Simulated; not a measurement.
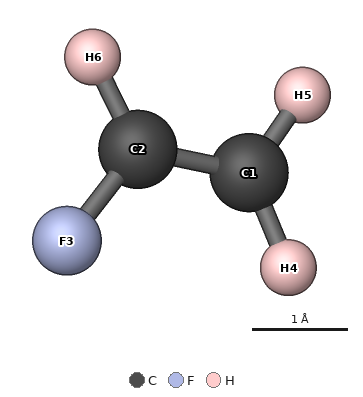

**Figure 1.** The starting structure (ball-and-stick view, seen at a tilt; atoms are numbered from 1 in the order of the input). Bond lengths as drawn: C–C 1.32 Å, C–F 1.34 Å and C–H 1.08 Å.

## C₂H₃F: molecular dynamics (part 1 of 2)

System: C₂H₃F, SMILES C=CF.
Method: HF/pcseg-1, RHF.

The geometry comes from this level: PBE0-D4/def2-TZVP. Figures and captions count atoms from 1; the log counts them from 0 in places.

## Input file
```yaml
crystal:
  periodic: [false, false, false]
  atoms:
    - symbol: C
      position_ang: [-0.536200, 0.076400, -0.442800]
    - symbol: C
      position_ang: [0.490000, -0.016300, 0.376600]
    - symbol: F
      position_ang: [0.966200, -1.192400, 0.795500]
    - symbol: H
      position_ang: [-1.043900, -0.803300, -0.816600]
    - symbol: H
      position_ang: [-0.880200, 1.054100, -0.749700]
    - symbol: H
      position_ang: [1.046100, 0.817400, 0.790700]
basis:
  gaussian:
    orbitals: pcseg-1.json
hamiltonian:
  xc: hf
md:
  timestep: 0.5 fs
  n_steps: 30
  ensemble: nve
  temperature: 100
  initial_velocities: maxwell_boltzmann
  seed: 898
```

Launch command:
```bash
dft run in.yaml --threads 1 --pin off --max-ram 2610MiB --events-out events.jsonl --progress --plain --runs-dir runs
```

## Log
```
Functional definition: HF
  name "HF"
  exchange = exact_x
  correlation = 0
642 factors; integrals over basis functions are off by at most 1.6e-4 eV
mean field evaluation 1: about -4810.2319 eV, gradient 2.6e1 eV
mean field evaluation 2: about -4810.2343 eV, gradient 2.6e1 eV
mean field evaluation 4: about -4811.9296 eV, gradient 2.7e0 eV
mean field evaluation 8: about -4811.9563 eV, gradient 4.9e-5 eV
mean field -4811.95627973 eV, -176.8361316191 hartree, gradient 1.6e-5 eV, S^2 0.000000; 0 other end points of the search recorded, 0 dependent functions left out
the calculation of the forces begins
reference -4811.95627973 eV, -176.8361316191 hartree; 12, 12 occupied and 45, 45 virtual orbitals, 642 factors
md step     0: t =     0.00 fs  T =   100.0 K  F+E_penalty+E_count = -4811.95627973 eV  E_kin = 0.051704 eV  conserved = -4811.90457573 eV  (31 SCF iters)
these checks for a lower state are left out or cut short: starts, cluster_reference, orbital_swaps, neighbouring_geometries, increment
642 factors; integrals over basis functions are off by at most 1.6e-4 eV
mean field evaluation 16: about -4811.9571 eV, gradient 2.1e-5 eV
mean field -4811.95705377 eV, -176.8361600645 hartree, gradient 2.1e-5 eV, S^2 0.000000; 0 other end points of the search recorded, 0 dependent functions left out
the calculation of the forces begins
reference -4811.95705377 eV, -176.8361600645 hartree; 12, 12 occupied and 45, 45 virtual orbitals, 642 factors
md step     1: t =     0.50 fs  T =   101.4 K  F+E_penalty+E_count = -4811.95705377 eV  E_kin = 0.052439 eV  conserved = -4811.90461460 eV  (24 SCF iters)
[... from here on the SCF iterations and repeated set-up lines of each step are left out, up to the last step ...]
md step     2: t =     1.00 fs  T =    99.0 K  F+E_penalty+E_count = -4811.95581100 eV  E_kin = 0.051201 eV  conserved = -4811.90461040 eV  (25 SCF iters)
md step     3: t =     1.50 fs  T =    93.0 K  F+E_penalty+E_count = -4811.95264083 eV  E_kin = 0.048079 eV  conserved = -4811.90456160 eV  (24 SCF iters)
md step     4: t =     2.00 fs  T =    84.8 K  F+E_penalty+E_count = -4811.94831690 eV  E_kin = 0.043829 eV  conserved = -4811.90448741 eV  (24 SCF iters)
md step     5: t =     2.50 fs  T =    76.5 K  F+E_penalty+E_count = -4811.94399869 eV  E_kin = 0.039579 eV  conserved = -4811.90441957 eV  (24 SCF iters)
md step     6: t =     3.00 fs  T =    70.3 K  F+E_penalty+E_count = -4811.94074136 eV  E_kin = 0.036354 eV  conserved = -4811.90438785 eV  (25 SCF iters)
md step     7: t =     3.50 fs  T =    67.0 K  F+E_penalty+E_count = -4811.93903863 eV  E_kin = 0.034634 eV  conserved = -4811.90440501 eV  (25 SCF iters)
md step     8: t =     4.00 fs  T =    66.1 K  F+E_penalty+E_count = -4811.93862618 eV  E_kin = 0.034165 eV  conserved = -4811.90446073 eV  (24 SCF iters)
md step     9: t =     4.50 fs  T =    66.0 K  F+E_penalty+E_count = -4811.93863789 eV  E_kin = 0.034110 eV  conserved = -4811.90452806 eV  (23 SCF iters)
md step    10: t =     5.00 fs  T =    64.7 K  F+E_penalty+E_count = -4811.93802158 eV  E_kin = 0.033445 eV  conserved = -4811.90457668 eV  (25 SCF iters)
md step    11: t =     5.50 fs  T =    60.8 K  F+E_penalty+E_count = -4811.93600679 eV  E_kin = 0.031420 eV  conserved = -4811.90458670 eV  (24 SCF iters)
md step    12: t =     6.00 fs  T =    53.9 K  F+E_penalty+E_count = -4811.93242028 eV  E_kin = 0.027865 eV  conserved = -4811.90455478 eV  (24 SCF iters)
md step    13: t =     6.50 fs  T =    45.0 K  F+E_penalty+E_count = -4811.92774569 eV  E_kin = 0.023253 eV  conserved = -4811.90449295 eV  (24 SCF iters)
md step    14: t =     7.00 fs  T =    35.8 K  F+E_penalty+E_count = -4811.92293896 eV  E_kin = 0.018516 eV  conserved = -4811.90442317 eV  (24 SCF iters)
md step    15: t =     7.50 fs  T =    28.5 K  F+E_penalty+E_count = -4811.91908867 eV  E_kin = 0.014720 eV  conserved = -4811.90436873 eV  (24 SCF iters)
md step    16: t =     8.00 fs  T =    24.6 K  F+E_penalty+E_count = -4811.91704642 eV  E_kin = 0.012699 eV  conserved = -4811.90434730 eV  (24 SCF iters)
md step    17: t =     8.50 fs  T =    24.7 K  F+E_penalty+E_count = -4811.91714275 eV  E_kin = 0.012776 eV  conserved = -4811.90436714 eV  (24 SCF iters)
md step    18: t =     9.00 fs  T =    28.3 K  F+E_penalty+E_count = -4811.91906815 eV  E_kin = 0.014646 eV  conserved = -4811.90442185 eV  (24 SCF iters)
md step    19: t =     9.50 fs  T =    33.8 K  F+E_penalty+E_count = -4811.92196876 eV  E_kin = 0.017475 eV  conserved = -4811.90449343 eV  (24 SCF iters)
md step    20: t =    10.00 fs  T =    39.0 K  F+E_penalty+E_count = -4811.92473293 eV  E_kin = 0.020177 eV  conserved = -4811.90455630 eV  (23 SCF iters)
md step    21: t =    10.50 fs  T =    42.2 K  F+E_penalty+E_count = -4811.92639299 eV  E_kin = 0.021807 eV  conserved = -4811.90458603 eV  (24 SCF iters)
md step    22: t =    11.00 fs  T =    42.4 K  F+E_penalty+E_count = -4811.92650216 eV  E_kin = 0.021932 eV  conserved = -4811.90456980 eV  (23 SCF iters)
md step    23: t =    11.50 fs  T =    40.3 K  F+E_penalty+E_count = -4811.92532597 eV  E_kin = 0.020812 eV  conserved = -4811.90451423 eV  (23 SCF iters)
md step    24: t =    12.00 fs  T =    37.3 K  F+E_penalty+E_count = -4811.92373421 eV  E_kin = 0.019290 eV  conserved = -4811.90444451 eV  (24 SCF iters)
md step    25: t =    12.50 fs  T =    35.6 K  F+E_penalty+E_count = -4811.92280802 eV  E_kin = 0.018414 eV  conserved = -4811.90439396 eV  (32 SCF iters)
md step    26: t =    13.00 fs  T =    36.6 K  F+E_penalty+E_count = -4811.92332815 eV  E_kin = 0.018941 eV  conserved = -4811.90438729 eV  (24 SCF iters)
md step    27: t =    13.50 fs  T =    40.6 K  F+E_penalty+E_count = -4811.92539571 eV  E_kin = 0.020968 eV  conserved = -4811.90442806 eV  (25 SCF iters)
md step    28: t =    14.00 fs  T =    46.2 K  F+E_penalty+E_count = -4811.92837685 eV  E_kin = 0.023879 eV  conserved = -4811.90449746 eV  (24 SCF iters)
md step    29: t =    14.50 fs  T =    51.5 K  F+E_penalty+E_count = -4811.93118932 eV  E_kin = 0.026624 eV  conserved = -4811.90456497 eV  (24 SCF iters)
these checks for a lower state are left out or cut short: starts, cluster_reference, orbital_swaps, neighbouring_geometries, increment
642 factors; integrals over basis functions are off by at most 1.5e-4 eV
mean field -4811.93277316 eV, -176.8352677685 hartree, gradient 2.1e-5 eV, S^2 0.000000; 0 other end points of the search recorded, 0 dependent functions left out
the calculation of the forces begins
reference -4811.93277316 eV, -176.8352677685 hartree; 12, 12 occupied and 45, 45 virtual orbitals, 642 factors
642 factors; integrals over basis functions are off by at most 1.5e-4 eV
mean field -4811.93277316 eV, -176.8352677685 hartree, gradient 2.1e-5 eV, S^2 0.000000; 1 other end points of the search recorded, 0 dependent functions left out
the calculation of the forces begins
reference -4811.93277316 eV, -176.8352677685 hartree; 12, 12 occupied and 45, 45 virtual orbitals, 642 factors
md step    30: t =    15.00 fs  T =    54.5 K  F+E_penalty+E_count = -4811.93277316 eV  E_kin = 0.028170 eV  conserved = -4811.90460313 eV  (31 SCF iters)
```

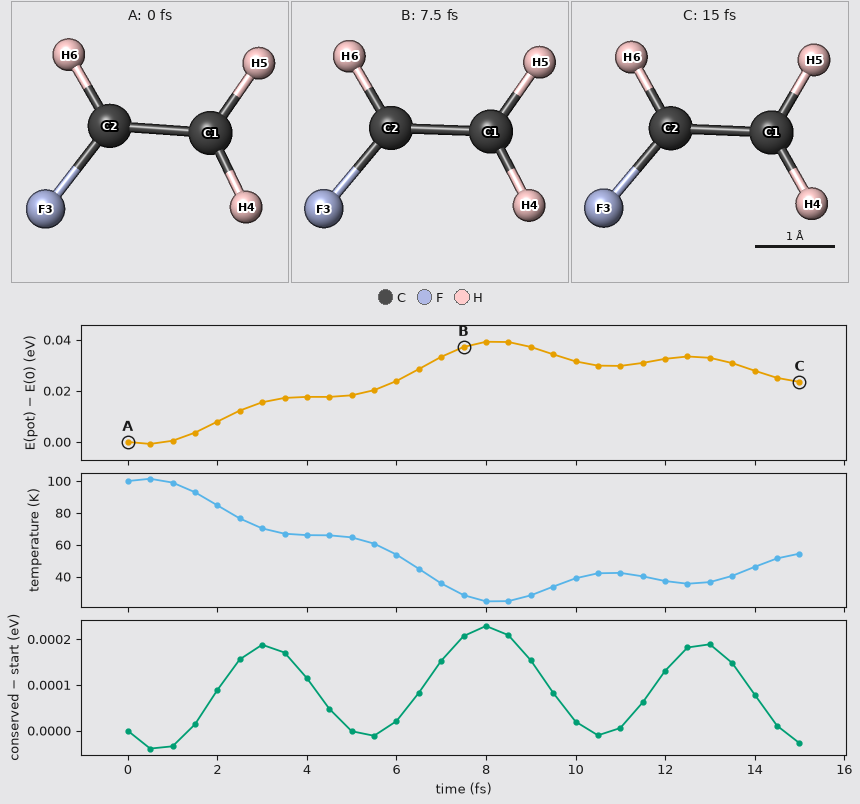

**Figure 2.** Frames of the molecular dynamics (ball-and-stick, seen at a tilt) above the curves, on which the letters mark them. The trajectory kept here has 31 frames over 15 fs. The temperature starts at 100 K, ranges from 25 to 101 K and averages 38 K over the second half. The potential energy ends 0.024 eV above its first value. The conserved quantity stays within 0.00027 eV. After an unweighted best fit of the last frame on the first, the root-mean-square displacement is 0.05 Å.

```
Total energy: -4811.93277316 eV, -176.8352677685 hartree
Atom 0 at    -0.544916     0.090421    -0.451485 Å, force     0.503599    -0.439263     0.468463 eV/Å
Atom 1 at     0.474120    -0.044316     0.367958 Å, force    -0.086114     0.325027    -0.180473 eV/Å
Atom 2 at     0.982751    -1.187380     0.807665 Å, force    -0.367864    -0.145371    -0.246476 eV/Å
Atom 3 at    -1.098767    -0.740181    -0.854253 Å, force     0.029437    -0.006606     0.002871 eV/Å
Atom 4 at    -0.818145     1.093788    -0.708630 Å, force    -0.182174     0.099654    -0.140412 eV/Å
Atom 5 at     1.020042     0.786729     0.764456 Å, force     0.103116     0.166558     0.096026 eV/Å
Dipole moment:    -0.109147     0.313161    -0.096927 e Å
```

## Trajectory as extended XYZ (Å, eV, eV/Å), 31 frames, from step=0 to step=30
```
6
Properties=species:S:1:pos:R:3:forces:R:3 step=0 time_fs=0.0 energy=-4811.95628 temperature=100.0
C    -0.5362    0.0764   -0.4428    0.3557  -0.0699   0.2854
C     0.4900   -0.0163    0.3766   -0.1892   0.0588  -0.1513
F     0.9662   -1.1924    0.7955   -0.1675   0.3511  -0.1455
H    -1.0439   -0.8033   -0.8166    0.1103   0.1746   0.0815
H    -0.8802    1.0541   -0.7497    0.0639  -0.1983   0.0575
H     1.0461    0.8174    0.7907   -0.1733  -0.3162  -0.1277
6
Properties=species:S:1:pos:R:3:forces:R:3 step=1 time_fs=0.5 energy=-4811.95705 temperature=101.4
C    -0.5370    0.0779   -0.4440    0.4841   0.0199   0.4088
C     0.4887   -0.0177    0.3766   -0.2222   0.0256  -0.2240
F     0.9676   -1.1927    0.7965   -0.2063   0.3585  -0.1702
H    -1.0428   -0.7960   -0.8163   -0.0049  -0.0208  -0.0001
H    -0.8824    1.0544   -0.7495    0.0737  -0.1548   0.0535
H     1.0462    0.8139    0.7854   -0.1244  -0.2283  -0.0680
6
Properties=species:S:1:pos:R:3:forces:R:3 step=2 time_fs=1.0 energy=-4811.95581 temperature=99.0
C    -0.5377    0.0794   -0.4451    0.6083   0.1000   0.5289
C     0.4873   -0.0190    0.3766   -0.2584  -0.0259  -0.2970
F     0.9690   -1.1930    0.7975   -0.2446   0.3629  -0.1944
H    -1.0417   -0.7888   -0.8160   -0.1216  -0.2188  -0.0828
H    -0.8845    1.0544   -0.7491    0.0789  -0.0977   0.0456
H     1.0459    0.8099    0.7800   -0.0626  -0.1207  -0.0003
6
Properties=species:S:1:pos:R:3:forces:R:3 step=3 time_fs=1.5 energy=-4811.95264 temperature=93.0
C    -0.5383    0.0810   -0.4461    0.7129   0.1543   0.6335
C     0.4859   -0.0204    0.3765   -0.2890  -0.0867  -0.3634
F     0.9703   -1.1932    0.7984   -0.2823   0.3647  -0.2180
H    -1.0408   -0.7821   -0.8160   -0.2275  -0.3981  -0.1575
H    -0.8863    1.0541   -0.7487    0.0805  -0.0312   0.0350
H     1.0455    0.8055    0.7746    0.0055  -0.0030   0.0703
6
Properties=species:S:1:pos:R:3:forces:R:3 step=4 time_fs=2.0 energy=-4811.94832 temperature=84.8
C    -0.5387    0.0826   -0.4470    0.7820   0.1675   0.7105
C     0.4845   -0.0218    0.3764   -0.3049  -0.1463  -0.4156
F     0.9716   -1.1934    0.7993   -0.3194   0.3638  -0.2410
H    -1.0406   -0.7763   -0.8163   -0.3100  -0.5372  -0.2151
H    -0.8880    1.0538   -0.7482    0.0800   0.0390   0.0232
H     1.0452    0.8012    0.7693    0.0722   0.1134   0.1381
6
Properties=species:S:1:pos:R:3:forces:R:3 step=5 time_fs=2.5 energy=-4811.94400 temperature=76.5
C    -0.5390    0.0842   -0.4478    0.8024   0.1287   0.7493
C     0.4829   -0.0232    0.3762   -0.2965  -0.1935  -0.4468
F     0.9729   -1.1935    0.8002   -0.3558   0.3604  -0.2636
H    -1.0410   -0.7719   -0.8171   -0.3587  -0.6185  -0.2478
H    -0.8895    1.0535   -0.7476    0.0793   0.1067   0.0118
H     1.0450    0.7971    0.7644    0.1294   0.2162   0.1970
6
Properties=species:S:1:pos:R:3:forces:R:3 step=6 time_fs=3.0 energy=-4811.94074 temperature=70.3
C    -0.5392    0.0858   -0.4484    0.7654   0.0345   0.7433
C     0.4814   -0.0246    0.3758   -0.2562  -0.2178  -0.4512
F     0.9741   -1.1936    0.8011   -0.3914   0.3546  -0.2856
H    -1.0424   -0.7689   -0.8185   -0.3671  -0.6313  -0.2510
H    -0.8908    1.0535   -0.7470    0.0801   0.1657   0.0025
H     1.0451    0.7936    0.7599    0.1692   0.2943   0.2420
6
Properties=species:S:1:pos:R:3:forces:R:3 step=7 time_fs=3.5 energy=-4811.93904 temperature=67.0
C    -0.5391    0.0874   -0.4488    0.6693  -0.1096   0.6906
C     0.4797   -0.0261    0.3754   -0.1786  -0.2112  -0.4254
F     0.9752   -1.1937    0.8019   -0.4261   0.3466  -0.3068
H    -1.0446   -0.7674   -0.8205   -0.3345  -0.5750  -0.2244
H    -0.8919    1.0539   -0.7463    0.0841   0.2099  -0.0031
H     1.0456    0.7907    0.7560    0.1858   0.3393   0.2692
6
Properties=species:S:1:pos:R:3:forces:R:3 step=8 time_fs=4.0 energy=-4811.93863 temperature=66.1
C    -0.5390    0.0890   -0.4491    0.5195  -0.2897   0.5951
C     0.4781   -0.0276    0.3749   -0.0627  -0.1699  -0.3692
F     0.9763   -1.1937    0.8027   -0.4594   0.3363  -0.3272
H    -1.0476   -0.7673   -0.8230   -0.2658  -0.4585  -0.1716
H    -0.8928    1.0549   -0.7457    0.0926   0.2350  -0.0041
H     1.0465    0.7887    0.7528    0.1758   0.3467   0.2769
```

The run behind this (6 atoms in its input) took 13 s of wall time on one thread of Arm Neoverse V1. The host was shared with other jobs. The program was a development build.
